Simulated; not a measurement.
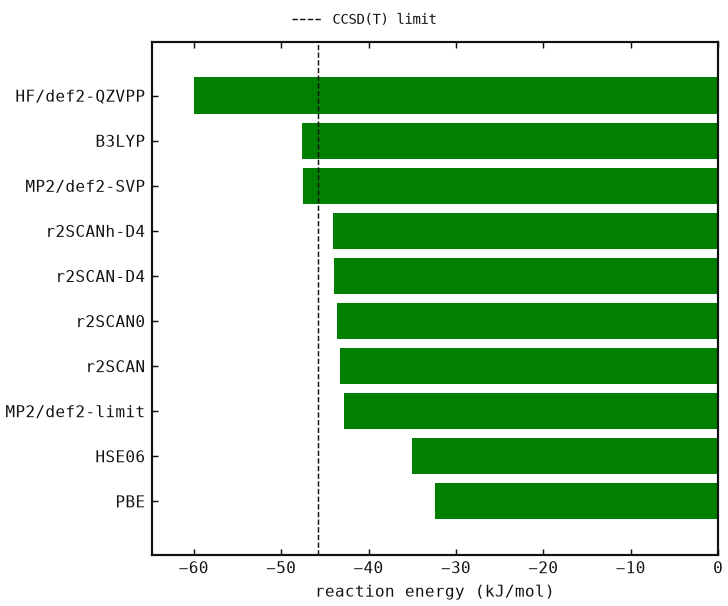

Electronic reaction energy of CH₅ClSSi (C[SiH](S)Cl) + CH₄O (CO) → C₂H₇ClOSi (CO[SiH](C)Cl) + H₂S (S) (SMILES in brackets) at several levels (functionals in def2-TZVPP unless a basis is named), isolated molecules at PBE0-D4 triple-zeta geometries, minima by their frequencies, no zero-point or thermal terms. The line is frozen-core CCSD(T) at the basis limit (MP2 extrapolated from triple and quadruple zeta, plus CCSD(T) less MP2 in a smaller set). No dispersion term is added to B3LYP, r2SCAN0, r2SCAN, HSE06 and PBE. The distance of MP2/def2-SVP to the limit includes basis error.

Question: Which level comes closest to the line (CCSD(T) limit), and which misses most?

Answer: Closest r2SCANh-D4 (−44.0 kJ/mol), against −45.7 kJ/mol; farthest HF/def2-QZVPP (−60.0 kJ/mol).

Question: What range do the values span, the line included?

Answer: From −60.0 kJ/mol (HF/def2-QZVPP) to −32.4 kJ/mol (PBE).

Caveats: one conformer of each flexible molecule.
